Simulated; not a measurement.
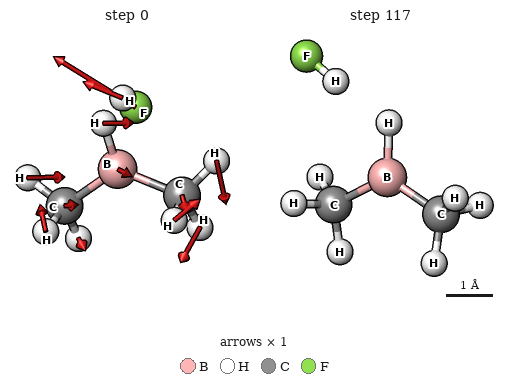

The structure of C2H8BF (started from a transition state, displaced along its imaginary mode) before (left) and after (right) a relaxation, at one scale. The red arrows give the displacements, at their true length.

Style: ball-and-stick. Shown at a tilt.

All numbers below come from RKS PBE0-D4/def2-TZVP. Set-up: force threshold 0.005 eV/Å; at most 200 steps.

Summarise the run.

The energy falls by 1.526 eV in 100 accepted moves (117 points after the start). The largest force component goes from 13 to 0.0037 eV/Å. The line search rejected the trial steps at points 11, 15, 27, 29, 31, 44, 52, 54 and more of the run, counted from 0. The forces were under the threshold at step 42 (counted from 0), but the run went on from there. The atom that moves furthest after the best rigid fit is the F atom (2.20 Å). Largest moves by element: F 2.20 Å, H 1.32 Å, C 0.48 Å, B 0.39 Å. Near-neighbour distances that change, for instance: B–F 1.958 → 3.315 Å, B–H 1.700 → 2.442 Å, F–H 0.774 → 0.930 Å, B–H 1.199 → 1.216 Å. Bond angles that change, for instance: B–C–H 102.8° → 113.4°, B–C–H 114.5° → 105.9°, B–C–H 102.8° → 106.2°. Among other motions, groups turn about B–C by about 50°.

The PBE0-D4/def2-TZVP run behind this (12 atoms in its input) took 2.1 min of wall time on 4 threads (processor not recorded). The program was a development build.
